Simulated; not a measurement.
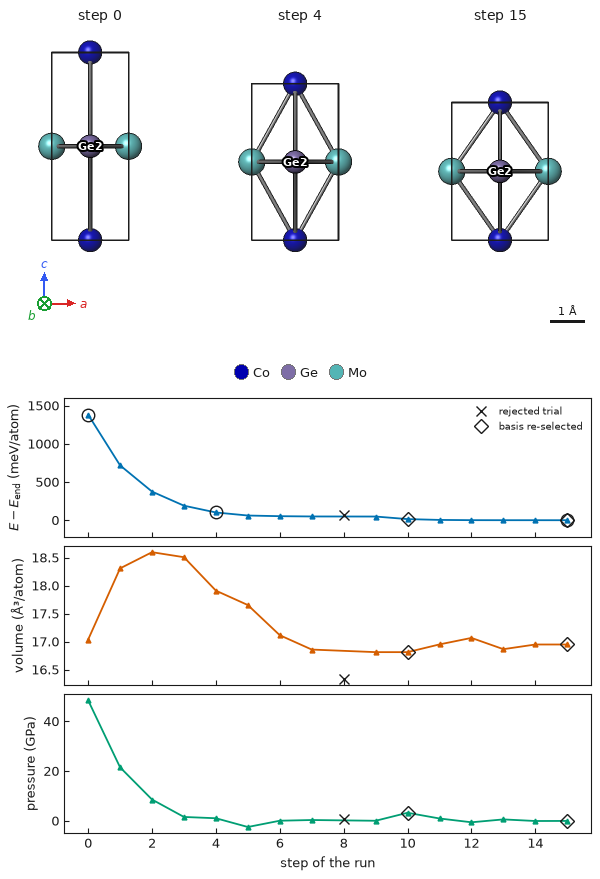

Frames of a relaxation of solid CoGeMo (a generated structure, set up in Pmmm) (coarse preliminary run), marked on the history of the run. Style: ball-and-stick. Shown: the cell of the calculation, along the b axis.

Level of theory: DFT PBE, scalar-relativistic, plane waves, PAW.

The input:
```yaml
crystal:
  lattice:
    - [2.29170032, 0.0, 0.0]
    - [0.0, 3.97933301, 0.0]
    - [0.0, 0.0, 5.60437203]
  atoms:
    - { symbol: Co, position: [0.5, 0.5, 0.0], spin: 3.0 }
    - { symbol: Ge, position: [0.5, 0.0, 0.5] }
    - { symbol: Mo, position: [0.0, 0.5, 0.5] }
basis:
  ecutwfc: 420
kpoints:
  mp_grid: { grid: [8, 4, 4] }
hamiltonian:
  xc: pbe
scf:
  occupations: { method: gaussian, width: 0.1 }
  lower_state_search: "off"
output:
  forces: true
  stress: true
  eigenvalues: true
  populations: true
magnetization:
  spin_polarized: true
relax:
  adjacent_minimum: "off"
  f_tol: 0.04
  max_steps: 70
  cell: { stress_tol: 0.4 }
```

Command:
```bash
dft run input.yaml --threads 1 --pin off --max-ram 2560MiB --backend cpu --events-out ev --progress --plain --runs-dir out
```

> Describe the path.

No atom moves by more than 0.005 Å relative to the cell. Cell: a 2.292 → 2.878 Å (+25.6 %), b 3.979 → 4.299 Å (+8.0 %), c 5.604 → 4.109 Å (−26.7 %). Volume −0.5 %. Some distances before and after: Mo3–Mo3 2.292 → 2.878 Å, Ge2–Ge2 2.292 → 2.878 Å, Co1–Co1 2.292 → 2.878 Å, Co1–Mo3 3.027 → 2.508 Å. New bonds form, among them: Co1–Mo3 (3.03 → 2.51 Å). Among the angles between lasting bonds that change: Mo3–Ge2–Mo3 120.1° → 112.4°, Ge2–Mo3–Ge2 59.9° → 67.6°, Mo3–Ge2–Mo3 59.9° → 67.6°. The space group stays Pmmm (No. 47). The energy falls by 1382 meV per atom in 12 accepted moves (15 points after the start). All forces vanish by symmetry, so only the cell relaxes. The pressure goes from 48.45 to −0.05 GPa. The line search rejected the trial step at point 8 of the run. At 2 points the geometry stayed and the basis and grid were re-selected for the new cell (energy shift of 33.5 meV per atom at most each time). Cost: 3.4 min on 1 thread of Arm Neoverse V1, with other jobs on the host, peak memory 0.42 GiB. From step 0 to 4: volume +5.1 %, energy −1280 meV per atom. From step 4 to 15: volume −5.4 %, energy −101 meV per atom.

```csv
step,"E − E(0), meV/atom","pressure, GPa","volume, Å³/atom",note
0,0.00,48.45,17.036,
1,-663.70,21.50,18.308,
2,-1007.00,8.56,18.597,
3,-1191.52,1.55,18.508,
4,-1280.42,1.03,17.911,
5,-1320.25,-2.49,17.653,
6,-1328.93,0.04,17.114,
7,-1332.54,0.32,16.858,
8,-1319.58,0.91,16.335,rejected
9,-1333.55,0.02,16.812,
10,-1367.08,3.23,16.812,"same geometry, new basis"
11,-1377.78,0.93,16.950,
12,-1380.94,-0.59,17.066,
13,-1381.42,0.57,16.865,
14,-1381.52,-0.08,16.949,
15,-1381.72,-0.05,16.949,"same geometry, new basis"
```

Limits of the set-up: the k-point mesh is coarse for a cell with partly filled bands.
